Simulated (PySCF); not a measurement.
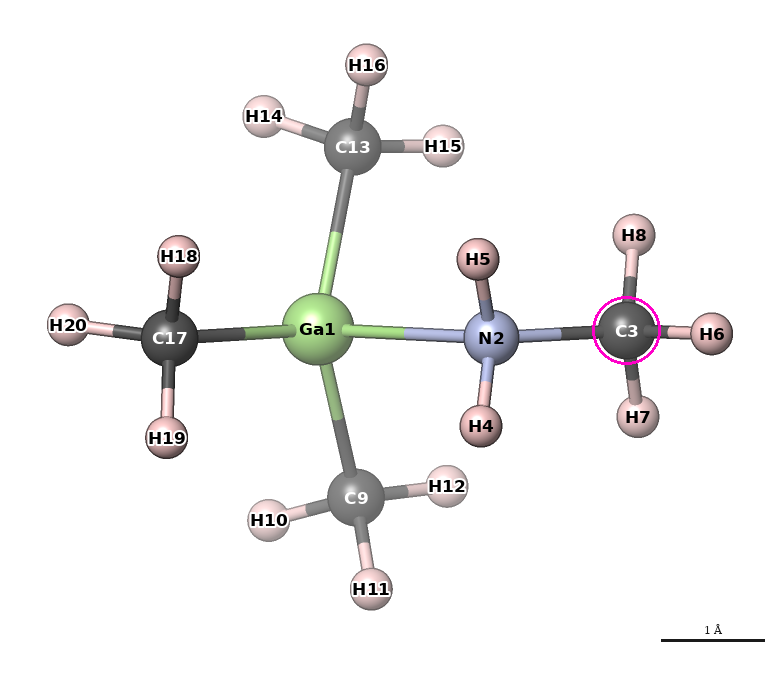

Orthographic view. Depth is shown by fading: the farther an atom, the more it takes the colour of the background. Computed geometry: PBE0-D3(BJ)/def2-SVP optimisation. No frequency run is at hand to confirm it as a minimum.

Q: Which atoms are bonded to the circled atom?

A: The circled atom is C3; it is bonded to N2, H6, H7, H8.

Q: Which two atoms are farthest apart in space?

A: H6 and H20, 6.29 Å.

Q: Of C3 and H7, which is nearer the viewer?

A: C3; the bond to H7 points away from the viewer, so it looks shorter than its 1.10 Å.

Q: What is the shortest path along bonds from the circled atom to H11?

A: C3–N2–Ga1–C9–H11, 4 bonds; through space the two are 3.73 Å apart.

Run time: the PBE0-D3(BJ)/def2-SVP geometry optimisation behind this (20 atoms in its input) needed 1.7 min of wall time on one thread of Arm Neoverse V1, with a peak memory of 0.72 GiB. The host was shared with other jobs.
